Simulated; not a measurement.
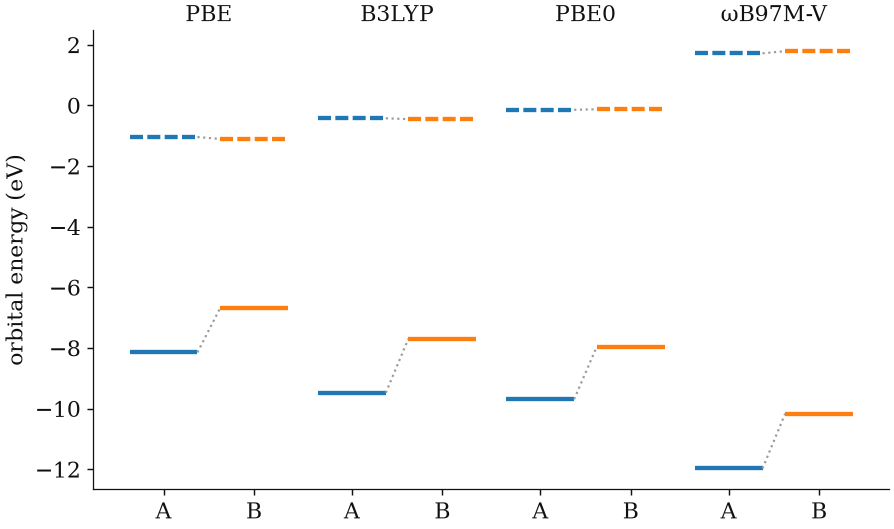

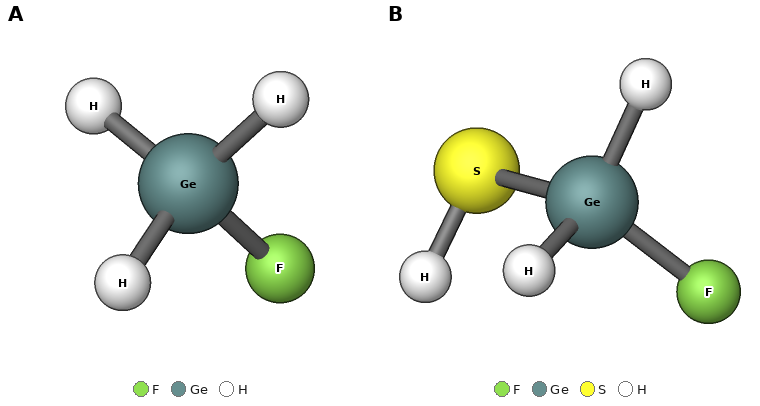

One change: A, GeH₃F (SMILES [F][GeH3]), becomes B, GeH₃SF (SMILES [F][GeH2][SH]). H on Ge is replaced by SH. HOMO (solid) and LUMO (dashed) computed in def2-TZVPP at PBE0-D4/def2-TZVP geometries, both minima by their frequencies, gas phase. Empty levels above zero depend strongly on the basis.

What does the change do to HOMO and LUMO?

PBE: the HOMO rises by 1.46 eV, the LUMO falls by 0.06 eV, and the separation goes from 7.10 to 5.58 eV. B3LYP: the HOMO rises by 1.78 eV, the LUMO falls by 0.03 eV, and the separation goes from 9.05 to 7.24 eV. PBE0: the HOMO rises by 1.73 eV, the LUMO hardly moves, and the separation goes from 9.55 to 7.83 eV. ωB97M-V: the HOMO rises by 1.81 eV, the LUMO rises by 0.07 eV, and the separation goes from 13.69 to 11.96 eV.

Do the functionals agree on the effect?

They agree on the larger shifts, and differ in sign only where the shift is under 0.1 eV; the HOMO shift lies between 1.46 and 1.81 eV and the LUMO shift between −0.06 and 0.07 eV, while the separations themselves differ by up to 6.6 eV between functionals.
